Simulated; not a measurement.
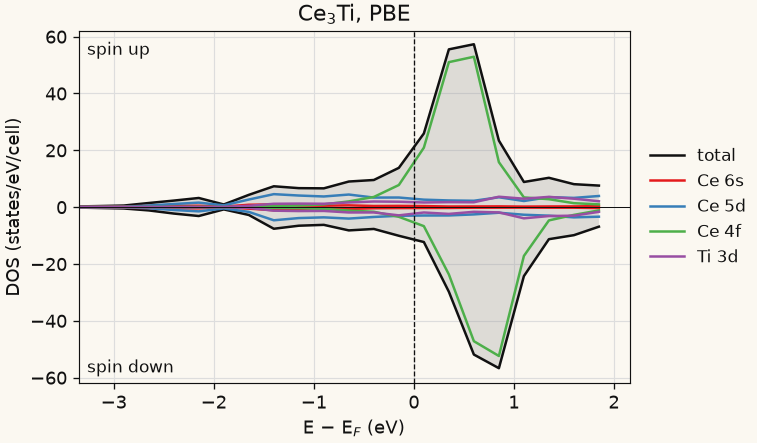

Density of states. Energies are counted from the Fermi level. The partial curves are projected on Löwdin-orthogonalised atomic shells. Spin-down states are drawn negative.

Structure: Ce3Ti, space group P6_3/mmc, 8 atoms in the cell, a structure borrowed from another compound.

Method: DFT with PBE, PAW plane waves, spin-polarised, 4×4×5 k mesh, Fermi-Dirac smearing of 0.058 eV.

Question: Metal or insulator, and how many states lie at the Fermi level?

Answer: It is a metal. The density of states at the Fermi level isn't well fixed here: it changes fast, and within 0.3 eV it runs from 20 to 76 per eV and cell.

Question: Is the cell magnetic? Give the net moment.

Answer: The two spin channels differ: the cell has a net moment of 2.5 μB, with spin up in the majority.

Question: Where is the centre of the Ce 4f band?

Answer: Over the range shown, the centre of the Ce 4f weight lies 0.5 eV above the Fermi level, and about 10 % of the shell is filled.

The run may have settled in a state above the lowest, so this need not be the ground state. The structure was built from a prototype or by substitution, so it need not be a known phase.

Cost: the run behind this (8 atoms in its input) took 12 min on one thread (processor not recorded). The program was a development build.
